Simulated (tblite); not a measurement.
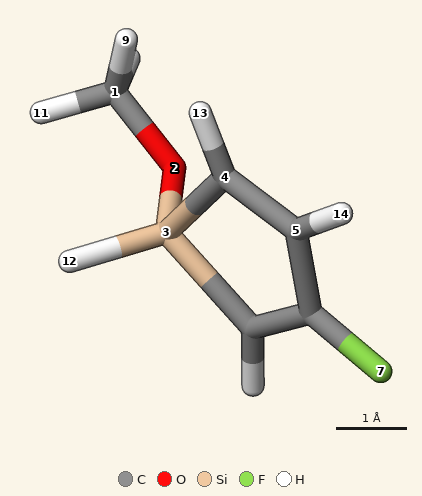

Figure 1. The structure as given in the input (stick view, seen at a tilt; atoms are numbered from 1 in the order of the input). Bond lengths as drawn: C–C 1.33 to 1.45 Å, C–F 1.35 Å, C–H 1.07 to 1.10 Å, C–O 1.40 Å, C–Si 1.86 to 1.89 Å, H–Si 1.48 Å and O–Si 1.67 Å.

Geometry relaxation of C₅H₇FOSi

System: C₅H₇FOSi.
Method: GFN2-xTB geometry optimisation, gas phase (tblite 0.8.0).

Input:
```
{"job": {"xc": "GFN2-xTB", "basis": "xTB", "kind": "relax"}, "charge": 0, "multiplicity": 1}
C     -2.690000    -0.323000    -0.157900
O     -1.422300    -0.897600    -0.338400
Si    -0.148800    -0.339400     0.591300
C      0.556900     1.294500    -0.050000
C      1.829900     1.114200    -0.437100
C      2.321700    -0.238600    -0.303600
F      3.582900    -0.541800    -0.670700
C      1.483700    -1.138200     0.209800
H     -2.685400     0.741900    -0.413500
H     -3.399100    -0.825200    -0.830300
H     -3.068400    -0.461000     0.864800
H     -0.478100    -0.294800     2.035300
H     -0.022000     2.200300    -0.047500
H      2.464500     1.895900    -0.852300
H      1.670100    -2.179200     0.378100
```

The first line tells a small driver script what to run in tblite; the rest is the geometry in Å.

Launched with:
```bash
OMP_NUM_THREADS=1 python <driver script> task.json out
```

Log:
```
step      E/eV     max force
  0    -674.07230    1.247
  1    -674.12690    0.619
  2    -674.15947    0.445
  3    -674.18804    0.460
  4    -674.20918    0.349
  5    -674.22327    0.298
  6    -674.23224    0.208
  7    -674.23690    0.169
  8    -674.23991    0.112
  9    -674.24190    0.112
 10    -674.24322    0.098
 11    -674.24461    0.107
 12    -674.24661    0.147
 13    -674.24942    0.186
 14    -674.25245    0.148
 15    -674.25502    0.127
 16    -674.25728    0.109
 17    -674.25953    0.106
 18    -674.26133    0.116
 19    -674.26261    0.093
 20    -674.26368    0.116
 21    -674.26478    0.113
 22    -674.26585    0.082
 23    -674.26664    0.059
 24    -674.26729    0.068
 25    -674.26812    0.088
 26    -674.26923    0.096
 27    -674.27037    0.088
 28    -674.27118    0.071
 29    -674.27170    0.048
 30    -674.27213    0.058
 31    -674.27256    0.055
 32    -674.27294    0.043
 33    -674.27326    0.050
 34    -674.27358    0.053
 35    -674.27398    0.060
 36    -674.27445    0.064
 37    -674.27491    0.050
 38    -674.27530    0.050
 39    -674.27569    0.060
 40    -674.27610    0.067
 41    -674.27648    0.053
 42    -674.27674    0.044
 43    -674.27694    0.037
 44    -674.27694    0.037
 45    -674.27703    0.034
 46    -674.27727    0.026
 47    -674.27733    0.026
 48    -674.27745    0.028
 49    -674.27753    0.029
 50    -674.27763    0.029
 51    -674.27773    0.028
 52    -674.27782    0.027
 53    -674.27791    0.027
 54    -674.27798    0.024
 55    -674.27805    0.019
 56    -674.27810    0.017
 57    -674.27814    0.017
 58    -674.27818    0.017
 59    -674.27824    0.024
 60    -674.27831    0.028
 61    -674.27838    0.025
 62    -674.27844    0.022
 63    -674.27849    0.022
 64    -674.27857    0.025
 65    -674.27864    0.028
 66    -674.27871    0.024
 67    -674.27876    0.022
 68    -674.27880    0.018
 69    -674.27886    0.020
 70    -674.27890    0.017
 71    -674.27894    0.016
 72    -674.27898    0.018
 73    -674.27904    0.021
 74    -674.27912    0.022
 75    -674.27921    0.025
 76    -674.27928    0.026
 77    -674.27935    0.023
 78    -674.27942    0.020
 79    -674.27949    0.021
 80    -674.27955    0.019
 81    -674.27960    0.020
 82    -674.27964    0.016
 83    -674.27967    0.013
 84    -674.27970    0.017
 85    -674.27974    0.020
 86    -674.27979    0.021
 87    -674.27983    0.021
 88    -674.27988    0.019
 89    -674.27992    0.015
 90    -674.27994    0.009
 91    -674.27995    0.006
 92    -674.27996    0.007
 93    -674.27997    0.007
 94    -674.27997    0.006
 95    -674.27998    0.006
 96    -674.27999    0.006
 97    -674.27999    0.007
 98    -674.28000    0.006
 99    -674.28001    0.007
100    -674.28001    0.006
101    -674.28002    0.004
102    -674.28002    0.004
```

Trajectory as extended XYZ (Å, eV, eV/Å), 7 of the 12 frames kept, from step=0 to step=102:
```
15
Properties=species:S:1:pos:R:3:forces:R:3 step=0 energy=-674.07230
C    -2.6900   -0.3230   -0.1579   -0.4750  -0.1960  -0.2670
O    -1.4223   -0.8976   -0.3384    0.6820   0.4490   0.9420
Si   -0.1488   -0.3394    0.5913   -0.8080  -0.0100  -0.3340
C     0.5569    1.2945   -0.0500    0.0090  -0.2800   0.1840
C     1.8299    1.1142   -0.4371   -0.3740   0.9400  -0.1870
C     2.3217   -0.2386   -0.3036   -0.1570  -0.5490   0.2980
F     3.5829   -0.5418   -0.6707   -0.0480   0.2270  -0.0050
C     1.4837   -1.1382    0.2098   -0.2180  -0.6230  -0.1230
H    -2.6854    0.7419   -0.4135    0.0340  -0.1090   0.1540
H    -3.3991   -0.8252   -0.8303    0.2510   0.0140   0.0330
H    -3.0684   -0.4610    0.8648    0.2510   0.1250  -0.1480
H    -0.4781   -0.2948    2.0353    0.0270  -0.0360  -0.2980
H    -0.0220    2.2003   -0.0475    0.4600   0.3300  -0.2480
H     2.4645    1.8959   -0.8523   -0.0890  -0.2530   0.1130
H     1.6701   -2.1792    0.3781    0.4540  -0.0290  -0.1150
15
Properties=species:S:1:pos:R:3:forces:R:3 step=18 energy=-674.26133
C    -2.7304   -0.3599   -0.1644    0.0420  -0.0020   0.0210
O    -1.4277   -0.8788   -0.1944   -0.0490   0.0460  -0.0060
Si   -0.1595   -0.2855    0.6235    0.0120   0.0050   0.0290
C     0.5690    1.3438   -0.0229   -0.0700  -0.0020   0.0660
C     1.8223    1.1220   -0.4269   -0.0270  -0.0350   0.0390
C     2.2725   -0.2553   -0.2843    0.0100   0.0360  -0.0320
F     3.5550   -0.5166   -0.6151    0.0010  -0.0400  -0.0480
C     1.4159   -1.1816    0.1426   -0.0050   0.0190  -0.0360
H    -2.7290    0.6981   -0.4403   -0.0510  -0.0760   0.0070
H    -3.3399   -0.9212   -0.8745    0.0660   0.0080   0.0280
H    -3.1544   -0.4619    0.8384    0.0000   0.0130  -0.0530
H    -0.4053   -0.2622    2.0744    0.0390   0.0520  -0.0960
H     0.1199    2.3226   -0.0766    0.0210  -0.0070  -0.0090
H     2.4892    1.8554   -0.8547    0.0250  -0.0050   0.0410
H     1.6981   -2.2109    0.2533   -0.0150  -0.0100   0.0490
15
Properties=species:S:1:pos:R:3:forces:R:3 step=37 energy=-674.27491
C    -2.7501   -0.4019   -0.1731    0.0130  -0.0040  -0.0030
O    -1.4252   -0.8536   -0.1652   -0.0100   0.0480  -0.0100
Si   -0.1602   -0.2345    0.6328    0.0180  -0.0270   0.0040
C     0.6016    1.3795   -0.0015   -0.0030  -0.0050  -0.0080
C     1.8518    1.1279   -0.3999    0.0070   0.0120   0.0070
C     2.2609   -0.2653   -0.3058   -0.0200   0.0140  -0.0310
F     3.5154   -0.5691   -0.7050   -0.0130   0.0080   0.0290
C     1.3885   -1.1689    0.1369    0.0080  -0.0070  -0.0150
H    -2.8079    0.6433   -0.4855    0.0130  -0.0200   0.0270
H    -3.3095   -1.0142   -0.8815    0.0190  -0.0220   0.0350
H    -3.1917   -0.4981    0.8219    0.0040   0.0050  -0.0320
H    -0.3613   -0.1579    2.0833   -0.0340   0.0010   0.0020
H     0.1873    2.3742   -0.0291    0.0270  -0.0020   0.0060
H     2.5524    1.8536   -0.7839    0.0050   0.0150  -0.0170
H     1.6437   -2.2069    0.2335   -0.0330  -0.0150   0.0080
15
Properties=species:S:1:pos:R:3:forces:R:3 step=55 energy=-674.27805
C    -2.7481   -0.4147   -0.1749   -0.0080  -0.0030   0.0020
O    -1.4124   -0.8244   -0.1871    0.0050  -0.0050  -0.0010
Si   -0.1603   -0.2160    0.6361    0.0120  -0.0010  -0.0080
C     0.6183    1.3939    0.0112    0.0130   0.0120   0.0030
C     1.8617    1.1305   -0.3996    0.0140  -0.0080   0.0020
C     2.2548   -0.2684   -0.3130    0.0100   0.0000   0.0020
F     3.5081   -0.5815   -0.7081   -0.0070  -0.0030  -0.0020
C     1.3759   -1.1647    0.1314    0.0020   0.0010   0.0050
H    -2.8407    0.6246   -0.4951   -0.0090   0.0020  -0.0070
H    -3.2982   -1.0556   -0.8637   -0.0130  -0.0040  -0.0040
H    -3.1715   -0.5119    0.8267   -0.0020  -0.0010   0.0140
H    -0.3915   -0.1411    2.0822   -0.0090  -0.0090  -0.0060
H     0.2208    2.3953   -0.0036   -0.0020   0.0080  -0.0030
H     2.5667    1.8501   -0.7892   -0.0070  -0.0090   0.0050
H     1.6120   -2.2081    0.2250    0.0000   0.0190  -0.0010
15
Properties=species:S:1:pos:R:3:forces:R:3 step=64 energy=-674.27857
C    -2.7526   -0.4170   -0.1737   -0.0060   0.0010   0.0010
O    -1.4124   -0.8117   -0.2021    0.0110  -0.0020  -0.0080
Si   -0.1618   -0.2110    0.6296    0.0140  -0.0050   0.0050
C     0.6259    1.3995    0.0154    0.0150   0.0010  -0.0170
C     1.8683    1.1324   -0.3968    0.0050  -0.0150  -0.0090
C     2.2585   -0.2674   -0.3092    0.0000  -0.0050  -0.0050
F     3.5112   -0.5857   -0.7026   -0.0110   0.0110   0.0030
C     1.3757   -1.1615    0.1317    0.0000   0.0010  -0.0060
H    -2.8618    0.6189   -0.4997   -0.0010   0.0110   0.0020
H    -3.3064   -1.0662   -0.8516   -0.0030  -0.0170   0.0020
H    -3.1599   -0.5129    0.8347   -0.0090   0.0020   0.0090
H    -0.4018   -0.1540    2.0750   -0.0070   0.0060  -0.0060
H     0.2297    2.4014   -0.0041    0.0000   0.0030   0.0030
H     2.5732    1.8485   -0.7936   -0.0070  -0.0040   0.0240
H     1.6096   -2.2053    0.2249   -0.0020   0.0120   0.0000
15
Properties=species:S:1:pos:R:3:forces:R:3 step=83 energy=-674.27967
C    -2.7657   -0.4294   -0.1659   -0.0020   0.0010   0.0040
O    -1.4173   -0.7882   -0.2421    0.0070  -0.0070   0.0060
Si   -0.1674   -0.1989    0.5991    0.0080  -0.0010   0.0070
C     0.6412    1.4087    0.0064    0.0060   0.0050  -0.0010
C     1.8890    1.1353   -0.3843    0.0010  -0.0010   0.0010
C     2.2650   -0.2685   -0.3066   -0.0010   0.0010   0.0020
F     3.5193   -0.5929   -0.6891   -0.0040   0.0020   0.0090
C     1.3700   -1.1581    0.1181   -0.0030  -0.0020  -0.0090
H    -2.9160    0.5949   -0.5119    0.0000   0.0060  -0.0050
H    -3.3302   -1.1109   -0.8023    0.0050  -0.0070  -0.0030
H    -3.1279   -0.5091    0.8608   -0.0100   0.0010   0.0090
H    -0.4255   -0.1369    2.0417    0.0010  -0.0060  -0.0070
H     0.2559    2.4149   -0.0017    0.0000   0.0080  -0.0080
H     2.6095    1.8508   -0.7517   -0.0030   0.0000   0.0020
H     1.5957   -2.2038    0.2077   -0.0080  -0.0010  -0.0060
15
Properties=species:S:1:pos:R:3:forces:R:3 step=102 energy=-674.28002
C    -2.7721   -0.4348   -0.1614    0.0000   0.0000   0.0000
O    -1.4217   -0.7848   -0.2424    0.0000  -0.0020  -0.0010
Si   -0.1680   -0.1925    0.5900   -0.0020   0.0000   0.0000
C     0.6467    1.4143    0.0020   -0.0020  -0.0010   0.0010
C     1.8975    1.1378   -0.3770   -0.0010   0.0000   0.0020
C     2.2679   -0.2676   -0.3028    0.0000   0.0000   0.0000
F     3.5247   -0.5944   -0.6740    0.0000   0.0000  -0.0010
C     1.3646   -1.1566    0.1053   -0.0010   0.0000  -0.0010
H    -2.9318    0.5832   -0.5219   -0.0010   0.0010  -0.0010
H    -3.3346   -1.1301   -0.7848    0.0000  -0.0010  -0.0010
H    -3.1284   -0.5026    0.8685    0.0000   0.0030   0.0010
H    -0.4196   -0.1333    2.0336    0.0010   0.0000   0.0010
H     0.2643    2.4217   -0.0088    0.0040   0.0000  -0.0010
H     2.6237    1.8522   -0.7354   -0.0020   0.0010   0.0000
H     1.5824   -2.2045    0.1872    0.0020   0.0000   0.0000
```

Results in brief:

| quantity | value |
| --- | --- |
| outcome | converged |
| total energy | −674.2800 eV |
| hardware | 1 CPU thread, shared host |
| wall time | 0.63 s |
| peak memory | 1.1 GiB |

Hardware: one thread of Arm Neoverse V1. The machine was shared with other jobs.
